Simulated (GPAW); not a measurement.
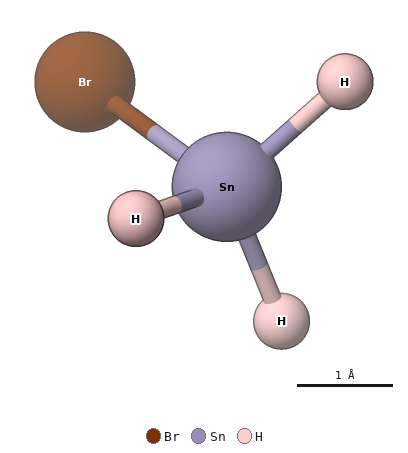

Fig. 1: The input geometry (ball-and-stick view, seen at a tilt). Sticks mark near contacts. Bond lengths as drawn: Br–Sn 2.48 Å and H–Sn 1.70 Å.

**Run report: SnH3Br, property calculation**

- system: SnH3Br, SMILES [Br][SnH3]
- method: LDA (PW92)/real-space grid, RKS, scalar-relativistic datasets (GPAW 26.7.0)

Some settings of this run were made unusual or wrong on purpose. The geometry comes from this level: PBE0-D4/def2-TZVP.

### The program's output
```
__  _  _
 | _ |_)|_||  |
 |__||  | ||/\| - 26.7.0

units:  Angstrom and eV
cores:  1
OpenMP: False

Versions:
  Python: 3.12.14
  ASE:    3.29.0
  Numpy:  2.5.5
  Scipy:  1.18.1
  Libxc:  7.0.0

Input parameters:
  mode=FD(),
  h=0.6,
  maxiter=84,
  xc=XC(name='LDA')

Diagonalizing LCAO Hamiltonian
Converting LCAO to fd mode
        .-----------------------------.
       /|                             |
      / |                             |
     /  |                             |
    /   |                             |
   /    |                             |
  /     |                             |
 *      |                             |
 |      |               H             |
 |      |       Br                    |
 |      |            Sn               |
 |      |            H                |
 |      |             H               |
 |      |                             |
 |      .-----------------------------.
 |     /                             /
 |    /                             /
 |   /                             /
 |  /                             /
 | /                             /
 |/                             /
 *-----------------------------*

Atoms  # Å, Bohr magnetons
|   | symbol |        x |        y |        z |    initial magnetic moments |
|---|--------|----------|----------|----------|-----------------------------|
| 0 |     Br | 4.500000 | 6.385800 | 7.001200 | ( 0.0000,  0.0000,  0.0000) |
| 1 |     Sn | 6.807900 | 6.147800 | 6.116200 | ( 0.0000,  0.0000,  0.0000) |
| 2 |      H | 6.758800 | 6.673300 | 4.500000 | ( 0.0000,  0.0000,  0.0000) |
| 3 |      H | 7.205200 | 4.500000 | 6.248700 | ( 0.0000,  0.0000,  0.0000) |
| 4 |      H | 7.797900 | 7.131900 | 7.086600 | ( 0.0000,  0.0000,  0.0000) |

Unit cell  # Å
| periodic |         x |         y |         z |   lengths |    angles |
|----------|-----------|-----------|-----------|-----------|-----------|
|       no | 12.297900 |  0.000000 |  0.000000 | 12.297900 | 90.000000 |
|       no |  0.000000 | 11.631900 |  0.000000 | 11.631900 | 90.000000 |
|       no |  0.000000 |  0.000000 | 11.586600 | 11.586600 | 90.000000 |

Number of symmetries: 1
Symmetry operations  # r_c * U_cc + t_c -> r_c
|   | kind |            matrix            |
|---|------|------------------------------|
| 0 |  E   |  1, 0, 0,  0, 1, 0,  0, 0, 1 |

BZ-sampling:
  Number of BZ points: 1
  Number of IBZ points: 1

  Monkhorst-Pack size: [1, 1, 1]
  Monkhorst-Pack shift: [0, 0, 0]

K-points  # in reciprocal-cell coordinates
|   |                                coordinates |     weight |
|---|--------------------------------------------|------------|
| 0 | (  0.00000000,   0.00000000,   0.00000000) | 1.00000000 |

Uniform wave function grid shape: (np.int64(19), np.int64(19), np.int64(19))
Spin-components: 1 (collinear spins)
Bands:           16
Projectors:      20
Spin-degeneracy: 2
Datatype:        float64

  Storage: CPU
  Wave functions: 877_952 bytes (877_952 per core)

Parallelization:
  kpt:    1
  domain: 1
  band:   1

Density:
  Valence electrons: 24.0
  Components: 1
  Grid points: [20 20 20]
  Charge: 0.0  # |e|

Potential:
  Grid points: [20 20 20]

species:
  Br:
    name:    Bromine
    Z:       35.0
    valence: 7
    core:    28
    charge:  0.0  # [|e|]
    file:    Br.LDA.gz
    compensation charges:
      type: gauss
      rc: 0.35  # [Å]
      lmax: 2
    cutoffs:
      filter: 1.98  # [Å]
      core: 2.38  # [Å]
    projectors
    | kind |    occ | energy [eV] | rcut [Å] |
    |------|--------|-------------|----------|
    |   4s |  2.000 |     -20.306 |    1.111 |
    |   4p |  5.000 |      -8.003 |    1.111 |
    |    s |        |       6.906 |    1.111 |
    |    p |        |      19.208 |    1.111 |
    |    d |        |       0.000 |    1.111 |

    Using partial waves for Br as LCAO basis

  Sn:
    name:    Tin
    Z:       50.0
    valence: 14
    core:    36
    charge:  0.0  # [|e|]
    file:    Sn.LDA.gz
    compensation charges:
      type: gauss
      rc: 0.38  # [Å]
      lmax: 2
    cutoffs:
      filter: 2.23  # [Å]
      core: 2.35  # [Å]
    projectors
    | kind |    occ | energy [eV] | rcut [Å] |
    |------|--------|-------------|----------|
    |   5s |  2.000 |     -10.799 |    1.201 |
    |   5p |  2.000 |      -3.869 |    1.270 |
    |   4d | 10.000 |     -25.910 |    1.185 |
    |    s |        |      16.413 |    1.201 |
    |    p |        |      23.342 |    1.270 |
    |    d |        |       1.302 |    1.185 |

    Using partial waves for Sn as LCAO basis

  H:
    name:    Hydrogen
    Z:       1.0
    valence: 1
    core:    0
    charge:  0.0  # [|e|]
    file:    H.LDA.gz
    compensation charges:
      type: gauss
      rc: 0.15  # [Å]
      lmax: 2
    cutoffs:
      filter: 0.85  # [Å]
      core: 0.53  # [Å]
    projectors
    | kind |    occ | energy [eV] | rcut [Å] |
    |------|--------|-------------|----------|
    |   1s |  1.000 |      -6.353 |    0.476 |
    |    s |        |      20.858 |    0.476 |
    |    p |        |       0.000 |    0.476 |

    Using partial waves for H as LCAO basis

Reference energy: -238714.518074  # eV

eigensolver:
  PPCG
  Converge bands: occupied
  niter=2

density mixing:
  MSR1-Mixer
  Pratt-step length: 0.05
  Maximum mixing coefficient: 0.75
  Old densities: 10
  SVD Regularization: 0.005
  Good broyden scale: 1.0
  Trust region scale: 1.0
  Backstep threshold: 4.0
  History deletion threshold: 6.0
  Fourier metric: weight=20.0, sigma=0.015

occupation numbers:
  # Zero width

FastPoissonSolver using
    Stencil: 6*3+1=19 point O(h^6) finite-difference Laplacian
    FFT axes: []
    FST axes: [np.int64(0), np.int64(1), np.int64(2)]

xc functional:
  name: None
interpolation: tri-quintic # 5. degree polynomial

Initialization done in: 0.587 s

convergence criteria:
- Maximum [total energy] change in last 3 cyles: 0.0005 eV / valence electron
- Maximum integral of absolute [dens]ity change: 0.0001 electrons / valence electron
- Maximum integral of absolute [eigenst]ate change: 4e-08 eV^2 / valence electron
maximum number of iterations: 84

SCF iterations
|iter     |     time |      energy | eigst |  dens |
|---------|----------|-------------|-------|-------|
|iter:   1| 00:00:00 |  -24.830457 | +1.52 |       |
|iter:   2| 00:00:01 |  -28.198017 | +0.58 | -0.75 |
|iter:   3| 00:00:01 |  -53.164544 | +0.50 | -0.76 |
|iter:   4| 00:00:01 |  -22.285947 | +0.87 | -0.45 |
|iter:   5| 00:00:01 |  -24.959248 | +0.42 | -1.09 |
|iter:   6| 00:00:01 |  -24.810528 | -0.82 | -1.35 |
|iter:   7| 00:00:01 |  -24.774277 | -1.65 | -1.71 |
|iter:   8| 00:00:01 |  -24.781506 | -2.19 | -2.07 |
|iter:   9| 00:00:01 |  -24.780680c| -2.79 | -2.55 |
|iter:  10| 00:00:02 |  -24.780992c| -3.28 | -3.05 |
|iter:  11| 00:00:02 |  -24.781084c| -3.90 | -3.36 |
|iter:  12| 00:00:02 |  -24.781119c| -4.37 | -3.90 |
|iter:  13| 00:00:02 |  -24.781131c| -4.89 | -4.17c|
|iter:  14| 00:00:02 |  -24.781134c| -5.32 | -4.38c|
|iter:  15| 00:00:02 |  -24.781135c| -5.85 | -4.77c|
|iter:  16| 00:00:02 |  -24.781136c| -6.30 | -5.19c|
|iter:  17| 00:00:02 |  -24.781136c| -6.87 | -5.30c|
|iter:  18| 00:00:03 |  -24.781136c| -7.35 | -5.36c|
|iter:  19| 00:00:03 |  -24.781136c| -7.67c| -5.67c|

Converged in 19 steps
SCF loop duration: 2.457 s (0.129 s/step)
Energy contributions relative to reference atoms: (reference = -238714.518074)

Energy contributions:
  Kinetic:         -78.028909
  Coulomb:          71.206623
  Zero:             -3.253664
  External:          0.000000
  Xc:              -14.705186
  Entropy:           0.000000
  Spinorbit:         0.000000
  ----------------------------
  Free energy:     -24.781136
  Extrapolated:    -24.781136

dipole moment: (0.425127, 0.191561, -0.449350)  # |e|*Ang

Fermi level: -4.646
Eigenvalues  # (at kpt = [0.000, 0.000, 0.000])
| band index |      eig [eV] | occ [0-2] |
|------------|---------------|-----------|
|          0 |       -29.497 |     2.000 |
|        ... |               |           |
|          4 |       -18.919 |     2.000 |
|          5 |       -15.898 |     2.000 |
|          6 |       -13.080 |     2.000 |
|          7 |        -9.310 |     2.000 |
|          8 |        -8.562 |     2.000 |
|          9 |        -7.961 |     2.000 |
|         10 |        -7.114 |     2.000 |
|         11 |        -6.988 |     2.000 |
|         12 |        -2.304 |     0.000 |
|         13 |        -1.107 |     0.000 |
|         14 |        -0.614 |     0.000 |
|         15 |         0.113 |     0.000 |

Gap: 4.684 eV
Transition (v -> c):
  (s=0, k=0, n=11, [0.00, 0.00, 0.00]) -> (s=0, k=0, n=12, [0.00, 0.00, 0.00])
No difference between direct/indirect transitions
vacuum-level: 0.000  # V
Energy: -24.78114 eV

Forces  # eV/Ang
|          x |          y |         z |
|------------|------------|-----------|
|  -19.56868 |   -1.88219 |   6.39537 |  # Br   0
| -209.46500 |  535.80199 | 433.70127 |  # Sn   1
|   -3.18394 |  -89.02361 |  -6.89424 |  # H    2
|  365.22107 |  283.37442 | 180.48175 |  # H    3
|  238.90906 | -136.89041 | -76.41206 |  # H    4

Force computation time: 0.013  # s
Forces (eV/Ang)
Br  -19.5687   -1.8822    6.3954
Sn -209.4650  535.8020  433.7013
H    -3.1839  -89.0236   -6.8942
H   365.2211  283.3744  180.4818
H   238.9091 -136.8904  -76.4121
Dipole = 3.110 D
HOMO = -6.988 eV
LUMO: -2.304 eV
Gap = 4.684 eV
```

This output came from the following input.

### Input file (sp.py)
```python
import numpy as np
from ase import Atoms
from ase.units import Debye
from gpaw import GPAW

atoms = Atoms(['Br', 'Sn', 'H', 'H', 'H'],
    positions=[[ -2.104000,   0.203300,   0.802400],
               [  0.203900,  -0.034700,  -0.082600],
               [  0.154800,   0.490800,  -1.698800],
               [  0.601200,  -1.682500,   0.049900],
               [  1.193900,   0.949400,   0.887800]])
atoms.center(vacuum=4.5)

calc = GPAW(mode='fd', h=0.6, xc='LDA', maxiter=84, txt='-')
atoms.calc = calc

energy = atoms.get_potential_energy()
print(f'Energy: {energy:.5f} eV')
forces = atoms.get_forces()
print('Forces (eV/Ang)')
for symbol, f in zip(atoms.symbols, forces):
    print(f'{symbol:2} {f[0]:9.4f} {f[1]:9.4f} {f[2]:9.4f}')
dipole = atoms.get_dipole_moment() / Debye
print(f'Dipole = {np.linalg.norm(dipole):.3f} D')
homo, lumo = calc.get_homo_lumo()
print(f'HOMO = {homo:.3f} eV')
print(f'LUMO: {lumo:.3f} eV')
print(f'Gap = {lumo - homo:.3f} eV')
```

Run as:
```bash
python3 -u sp.py | tee sp.out
```

### Outcome

- outcome: converged
- energy relative to the program's reference atoms: −24.7811 eV
- largest force: 720.456 eV/Å
- HOMO: −6.99 eV
- LUMO: −2.30 eV
- dipole moment: 3.11 D
- hardware: 1 thread of AMD EPYC (Zen 3), 189 GiB of memory available, shared host
- wall time: 4.4 s
- peak memory: 0.13 GiB

### What went wrong

Some settings of this run were drawn to be unusual or wrong (h set to 0.6 (from 0.2)). It converged; results that depend on the unusual settings are not reference values. On so coarse a grid the energy depends on the position of the molecule, which gives spurious forces.
